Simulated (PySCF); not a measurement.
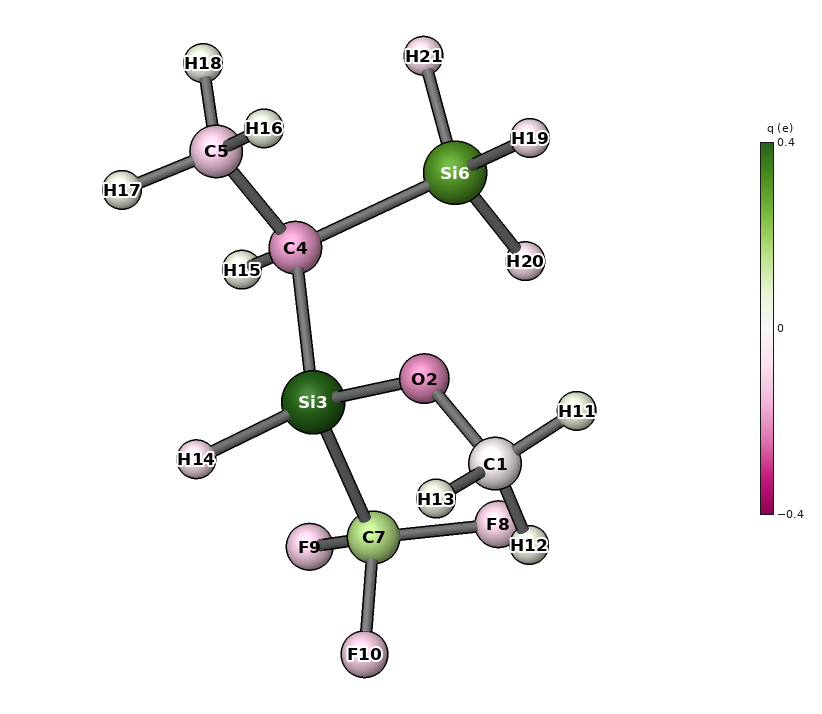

Atoms are coloured by their Hirshfeld charges. The geometry was computed by an optimisation with GFN2-xTB. No frequency run is at hand to confirm it as a minimum. Properties computed with PBE0/pcSseg-1, gas phase (PySCF 2.14.0).

List the Hirshfeld charges.

| atom | value (e) |
| --- | --- |
| C1 | −0.03 |
| O2 | −0.22 |
| Si3 | 0.40 |
| C4 | −0.19 |
| C5 | −0.12 |
| Si6 | 0.31 |
| C7 | 0.16 |
| F8 | −0.10 |
| F9 | −0.11 |
| F10 | −0.11 |
| H11 | 0.05 |
| H12 | 0.04 |
| H13 | 0.05 |
| H14 | −0.08 |
| H15 | 0.04 |
| H16 | 0.04 |
| H17 | 0.04 |
| H18 | 0.04 |
| H19 | −0.07 |
| H20 | −0.08 |
| H21 | −0.08 |

The geometry is semi-empirical. Around Si such bond lengths and angles can be off by a tenth of an ångström or more and by several degrees, and values that hang on the shape move with them.

The PBE0/pcSseg-1 NMR shielding run behind this (21 atoms in its input) needed 2.5 min (wall time) on one thread of AMD EPYC 7571, with a peak memory of 1.1 GiB. The host was shared with other jobs, which can slow a run.
